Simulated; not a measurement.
**ReS: single-point calculation**

The run: single-point calculation of ReS (2 atoms in the cell). Method and program: DFT PBEsol, scalar-relativistic, plane waves, PAW, spin-polarised.

The structure was built on a prototype by a generator; it need not be a known phase. It belongs to a series of runs on one base structure; here: volume fm: 1.2 V/V0. Figures and captions count atoms from 1; the log counts them from 0 in places.

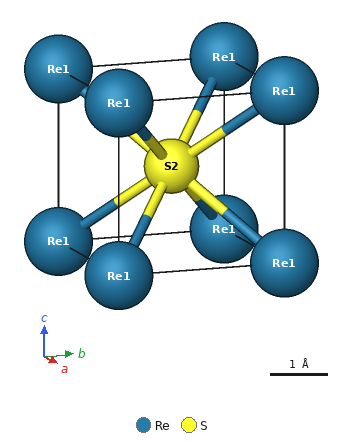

**Figure 1.** The structure as given in the input (ball-and-stick view of the cell of the calculation, seen slightly off an axis; atoms are numbered from 1 in the order of the input).

## Input
```yaml
crystal:
  lattice:
    - [3.12807705, 0.0, 0.0]
    - [0.0, 3.12807705, 0.0]
    - [0.0, 0.0, 3.12807705]
  atoms:
    - { symbol: Re, position: [0.0, 0.0, 0.0], spin: 3.5 }
    - { symbol: S, position: [0.5, 0.5, 0.5] }
basis:
  ecutwfc: 420
kpoints:
  mp_grid: { grid: [14, 14, 14] }
hamiltonian:
  xc: pbesol
scf:
  occupations: { method: gaussian, width: 0.1 }
  lower_state_search: "off"
output:
  forces: true
  stress: true
  eigenvalues: true
  populations: true
magnetization:
  spin_polarized: true
```

Hardware: 1 thread of Arm Neoverse V1, 24 GiB of memory available, shared host.

Launch command:
```bash
dft run input.yaml --threads 1 --pin off --max-ram 2560MiB --backend cpu --events-out ev --progress --plain --runs-dir out
```

## Output
```
Engine: dft, aarch64-unknown-linux-gnu
Pseudopotentials: kind: paw
Pseudopotential: Re, paw, valence charge 15, recommended cutoff 420 eV (normal), Re.paw
Pseudopotential: S, paw, valence charge 6, recommended cutoff 420 eV (normal), S.paw
Functional definition: PBEsol
  exchange = pbesol_x
  correlation = pbesol_c
Crystal: 2 atoms, lattice volume = 30.608 Å³
Basis set: ecut = 420 eV, 619 PW (Γ), exchange–correlation on 48×48×48 points (8 copies of the dense FFT grid, shifted against one another)
Bands: 17, of which v1, the nominal top of the filled ones, is band 11 counted from 1 (10 counted from 0)
Symmetry: 48 space group operations
Space group: Pm-3m (ITA 221), of the structure as read, at distance tolerance 3.1e-5 Å
Magnetic group: BNS 221.92 (UNI 1594), of the structure as read, at distance tolerance 3.1e-5 Å
k-points: 120 of 2744
Non-local potential: Re, projectors of the file, l = 0: 3, l = 1: 2, l = 2: 2, l = 3: 1
Non-local potential: S, projectors of the file, l = 0: 2, l = 1: 2, l = 2: 2
PAW form: soft (Blöchl's): semilocal exchange-correlation on the pseudo side does not see the compensation charge
PAW frozen core: Re, regenerated for the run's functional, and the local potential with it (the file was generated under x = pbe(κ = 0.804, μ = 0.2195149727645171), c = pbe(β = 0.06672455060314922))
PAW frozen core: S, regenerated for the run's functional, and the local potential with it (the file was generated under x = pbe(κ = 0.804, μ = 0.2195149727645171), c = pbe(β = 0.06672455060314922))
PAW one-centre angular grid: Re, 590 points (default); XC on 64 Gauss nodes
PAW one-centre angular grid: S, 110 points (default); XC on 64 Gauss nodes
Initial density: superposition of atomic densities (chi_scale 0.1, normalization cell)
Starting moments: Σ|m| = 3.5 μB on 1 of 2 sites
Initial wavefunctions: pseudopotential atomic-orbital guess
Functional: x = pbesol(κ = 0.804, μ = 0.12345679012345678), c = pbesol(β = 0.046)
iter 1 solved again at ethr=8.51e-4 eV; its pass at ethr=3.10e-3 eV (dr2=1.79e-1 eV) is discarded
SCF iter   1: F=—  HF=-11620.154555 eV  |F-HF|=—  |Δ(HF+E_count)|=         —  Δρ=6.31e-2 (↑6.31e-2 ↓5.32e-2)  dr2=1.82e-1  dr2_m=9.01e-1  M=1.365 μB ∫|m|=1.477 μB  β_m=0.30  ethr=8.51e-4  ⟨swp⟩=1.0  Hψ=27695  notcnv=0
Mixer restart at iter 1: flushing history
preconditioner: auto → none  [metal: Δε(μ)=0.004 eV  Ē_g=10.813 eV  σ=0.100 eV  W_gap=0.03  n_scr=6 (ndim 8)  ℏωp=24.2 eV  f_vac=0.000  D(μ)=2.13/eV (n_scr^D=26)  sad-step TF]
spin-set hold released at iteration 1 (the charge has settled, or the pull on large starting moments outlasts its swing): the magnetisation degrees of freedom join the quasi-Newton model from the next iteration; the mixer history was flushed
SCF iter   2: F=—  HF=-11620.440864 eV  |F-HF|=—  |Δ(HF+E_count)|=   2.86e-1  Δρ=5.11e-2 (↑5.11e-2 ↓4.40e-2)  dr2=1.07e-1  dr2_m=6.06e-1  M=1.122 μB ∫|m|=1.244 μB  β_m=0.52  ethr=8.51e-4  ⟨swp⟩=1.3  Hψ=4219  notcnv=0
SCF iter   3: F=—  HF=-11620.974267 eV  |F-HF|=—  |Δ(HF+E_count)|=   5.33e-1  Δρ=1.62e-2 (↑1.62e-2 ↓6.09e-3)  dr2=1.03e-1  dr2_m=2.97e-2  M=0.456 μB ∫|m|=0.513 μB  β_m=0.48  ethr=5.10e-4  ⟨swp⟩=2.5  Hψ=8010  notcnv=0  defer=1
SCF iter   4: F=—  HF=-11620.980150 eV  |F-HF|=—  |Δ(HF+E_count)|=   5.88e-3  Δρ=6.37e-3 (↑5.91e-3 ↓6.37e-3)  dr2=3.00e-3  dr2_m=9.78e-3  M=0.221 μB ∫|m|=0.269 μB  β_m=0.74  ethr=4.92e-4  ⟨swp⟩=2.0  Hψ=7103  notcnv=0  defer=250
SCF iter   5: F=—  HF=-11620.991350 eV  |F-HF|=—  |Δ(HF+E_count)|=   1.12e-2  Δρ=3.49e-3 (↑3.28e-3 ↓3.49e-3)  dr2=2.87e-4  dr2_m=3.14e-3  M=0.187 μB ∫|m|=0.209 μB  β_m=0.87  ethr=1.43e-5  ⟨swp⟩=2.0  Hψ=6113  notcnv=0  defer=250
SCF iter   6: F=—  HF=-11620.996942 eV  |F-HF|=—  |Δ(HF+E_count)|=   5.59e-3  Δρ=1.41e-3 (↑1.21e-3 ↓1.41e-3)  dr2=2.84e-4  dr2_m=4.15e-4  M=0.083 μB ∫|m|=0.087 μB  β_m=0.79  ethr=1.36e-6  ⟨swp⟩=2.2  Hψ=6475  notcnv=0  defer=250
SCF iter   7: F=—  HF=-11620.997553 eV  |F-HF|=—  |Δ(HF+E_count)|=   6.12e-4  Δρ=6.16e-4 (↑6.16e-4 ↓5.24e-4)  dr2=1.02e-5  dr2_m=8.94e-5  M=0.038 μB ∫|m|=0.039 μB  β_m=0.90  ethr=1.35e-6  ⟨swp⟩=2.3  Hψ=6257  notcnv=0  defer=250
SCF iter   8: F=—  HF=-11620.997713 eV  |F-HF|=—  |Δ(HF+E_count)|=   1.60e-4  Δρ=1.82e-4 (↑1.82e-4 ↓1.31e-4)  dr2=1.71e-6  dr2_m=6.76e-6  M=-0.011 μB ∫|m|=0.012 μB  β_m=0.93  ethr=4.88e-8  ⟨swp⟩=3.2  Hψ=7163  notcnv=0  defer=252
SCF iter   9: F=—  HF=-11620.997727 eV  |F-HF|=—  |Δ(HF+E_count)|=   1.39e-5  Δρ=3.89e-5 (↑3.89e-5 ↓3.09e-5)  dr2=4.82e-8  dr2_m=3.39e-7  M=-0.002 μB ∫|m|=0.003 μB  β_m=0.97  ethr=4.76e-10  ⟨swp⟩=6.7  Hψ=21303  notcnv=0
iter 10 did not close the SCF: its close was put off for a magnetic moment that had not settled (scf_convergence_deferred on its scf_iter line)
SCF iter  10: F=-11620.997728 eV  HF=-11620.997728 eV  |F-HF|=8.53e-9  |Δ(HF+E_count)|=   7.05e-7  Δρ=7.52e-6 (↑7.52e-6 ↓7.06e-6)  dr2=8.40e-10  dr2_m=1.47e-8  M=-0.001 μB ∫|m|=0.001 μB  β_m=0.95  ethr=2.30e-10  ⟨swp⟩=4.9  Hψ=16215  notcnv=0
iter 11 did not close the SCF: its close was put off for a magnetic moment that had not settled (scf_convergence_deferred on its scf_iter line)
SCF iter  11: F=-11620.997728 eV  HF=-11620.997728 eV  |F-HF|=9.09e-12  |Δ(HF+E_count)|=   3.08e-8  Δρ=3.59e-7 (↑3.59e-7 ↓3.47e-7)  dr2=1.85e-11  dr2_m=2.93e-11  M=-0.000 μB ∫|m|=0.000 μB  β_m=0.98  ethr=4.00e-12  ⟨swp⟩=1.0  Hψ=12314  notcnv=0
SCF iter  12: F=-11620.997728 eV  HF=-11620.997728 eV  |F-HF|=5.46e-12  |Δ(HF+E_count)|=  5.28e-11  Δρ=4.62e-8 (↑4.62e-8 ↓2.23e-8)  dr2=1.01e-12  dr2_m=2.39e-13  M=0.000 μB ∫|m|=0.000 μB  ethr=1.00e-12  ⟨swp⟩=1.0  Hψ=10189  notcnv=0
WARN: the starting moments were not kept: the SCF closed with an absolute magnetisation of 2.0e-6 μB, where they sum to 3.5 μB in size (1 site). That is at most 0.1 of that sum. Measured as dr2_m measures the in/out step, that magnetisation stands 1.0e-12 eV from none, at or under the dr2_threshold of 1.0e-7 eV: it is no larger than a step whose dr2_m would equal this threshold. The system may hold no moment; this SCF shows only that its start led to no more than that. To try another start: raise the starting moments (crystal.atoms[].spin, magnetization.per_species, magnetization.initial_magnetization, or on a non-collinear deck that types none of these the spinor_matrix: blocks that start its atoms; where the total moment is fixed, keep their sum and leave initial_magnetization as it is; typed ones take the place of any that the run laid by itself, positive ones on a crystal's lanthanoids without a Hubbard term where scf.initial_density.shell_occupations: [] is typed) or, if the notice of its spin-set hold's release reads "site moments contracting" or "site moments show no strong build", lengthen the hold (scf.mixing.spin_hold: { on: { confirm: 4 } }). Each may lead to a state that holds a moment. A second SCF, from the converged charge density, with the starting moments and any scf.initial_density.shell_occupations laid on it anew, would have followed, and was not run: the deck does not ask for one (magnetization.retry_lost_moments is false, the default). To let it run, set magnetization.retry_lost_moments: true and run the deck again, where that key's refused combinations let it; where memory then withholds it, that run's warning says so.
SCF 1 converged in 12 iterations: F = -11620.997728 eV  dr2 = 1.01e-12
  greatest PAW one-centre occupation: 0.999 electrons in one spin orbital (limit 2), on the Re atom at site 0 (counted from 0), in its partial waves of l = 0
```

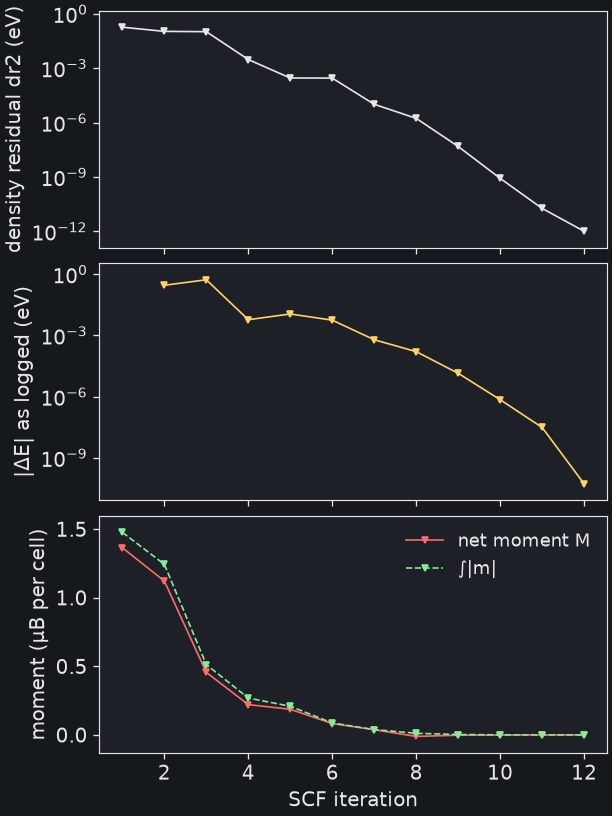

**Figure 2.** Convergence of the self-consistent field: density residual dr2, size of the energy change and magnetic moment against the SCF iteration. The residual falls at every step. The net moment goes from 1.4 to 0.0 μB per cell, and ∫|m| falls to zero.

```
SCF converged after 12 iterations
Magnetization: 0.0000 μB (10.5000 up, 10.5000 down)
Absolute magnetization: 0.0000 μB (∫|ρ↑−ρ↓|, with the PAW one-centre terms)
Spin contamination: 0.0000 ħ² per cell (⟨S²⟩ above its minimum at these occupations)
Per-site moments (μB) at R_I (Å): [(1.575462039232041e-6, 1.1174601034967229), (-1.2837002172703461e-9, 1.1174601034967229)]
Free energy (F): -11620.997728 eV
Harris-Foulkes:  -11620.997728 eV  (|F-HF|=5.46e-12)
Internal energy: -11620.986096 eV  (E = F + TS)
E sigma→0 (E₀):  -11620.991912 eV
Entropy (-TS):   -0.011631 eV (-5.816 meV/atom)
Fermi energy:    17.128970 eV
--- Per-component energies (eV) ---
  E_band       = -125.967335
  E_kinetic    = 640.445768
  E_local      = -1085.359408  (includes V_loc(G=0)·N_el)
  E_nonlocal   = 82.600534
  E_hartree    = 386.758658
  E_xc         = -493.744398
  E_vxc        = -387.066052  (∫ρ·V_xc dr)
  E_paw        = -9115.267341  (= ΣΔE_a)
  E_vpaw       = -150.105439  (= ΣTr[D̂ρ^β])
  E_aug_tail   = -0.000076  (compensation charges beyond the density's cutoff)
  E_ewald      = -2036.715044
  E_core_change = 0.295211  (= ΣΔE_core)
  E_smearing   = -0.011631  (= −TS)
  E_closure    = 0.000000  (closes the sum)
  Σ components = -11620.997728   (vs F -11620.997728, Δ=0.00e0)
--- Forces (eV/Å), atoms counted from 1 ---
  atom   1  Re    -0.00000000    -0.00000000     0.00000000
  atom   2  S      0.00000000    -0.00000000     0.00000000
  max |Σ_I F_I| component: 2.10e-30 eV/Å
--- Stress (GPa, compression-positive) ---
      -32.703688      -0.000000       0.000000
        0.000000     -32.703688       0.000000
        0.000000       0.000000     -32.703688
  P = ⅓ Tr σ = -32.7037 GPa (-327.037 kbar)
--- Band table (eV; the first three rows and the last of 240) ---
  k-point 0 ↑: bands = ["-63.2537", "-25.0333", "-25.0333", "-25.0333", "0.6704", "12.9854", "12.9854", "14.5064", "14.5064", "14.5064", "17.2346", "17.2346", "17.2346", "17.9030", "25.9726", "25.9726", "32.5960"]
  k-point 1 ↑: bands = ["-63.2534", "-25.0426", "-25.0325", "-25.0325", "0.7364", "12.6848", "13.0235", "14.3762", "14.3762", "14.4784", "17.2535", "17.3987", "17.3987", "18.3313", "25.7177", "26.1309", "31.4060"]
  k-point 2 ↑: bands = ["-63.2524", "-25.0685", "-25.0303", "-25.0303", "0.9298", "11.8187", "13.1335", "14.0649", "14.0649", "14.7283", "17.3070", "17.8156", "17.8156", "19.2230", "25.0698", "26.5830", "29.8505"]
  k-point 119 ↓: bands = ["-63.2340", "-25.1733", "-25.1733", "-25.1733", "4.4969", "9.3703", "9.3703", "9.3703", "19.0447", "19.0447", "19.2937", "19.2937", "19.2937", "20.9141", "20.9141", "20.9141", "24.2029"]
--- Löwdin populations: 2 sites ---
  site symbol       q [e]    m [muB]
     0     Re     14.7139     0.0000
     1      S      6.0145    -0.0000
  spilling = 0.012932 (of n_electrons = 21.000000)
```

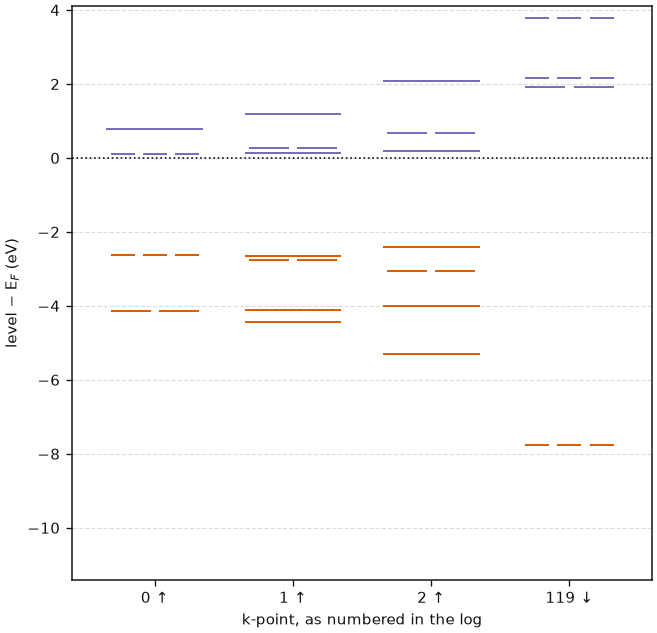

**Figure 3.** Kohn–Sham levels near the Fermi level (dotted) at the few k-points that the log prints; levels within 0.02 eV of each other stand side by side. The system is metallic on the full mesh.

## Key numbers

```json
{"quantity": "outcome", "value": "converged"}
{"quantity": "space group (tolerance 0.01 Å)", "value": "Pm-3m (221)"}
{"quantity": "electrons treated", "value": "21"}
{"quantity": "free energy", "value": "−11620.9977 eV"}
{"quantity": "Fermi energy", "value": "17.129 eV"}
{"quantity": "gap on the k-point mesh", "value": "none (metallic)"}
{"quantity": "net moment of the cell", "value": "0.00 μB"}
{"quantity": "integrated absolute moment", "value": "0.00 μB"}
{"quantity": "pressure", "value": "−32.70 GPa"}
{"quantity": "largest force (length of the vector)", "value": "under 0.001 eV/Å"}
{"quantity": "wall time", "value": "12 s"}
{"quantity": "peak memory", "value": "0.37 GiB"}
```

The program warns: some starting moments were not kept. Spin–orbit coupling is left out, which matters for Re. The cell is under a tension of 33 GPa at this level, so it is not at its equilibrium volume.
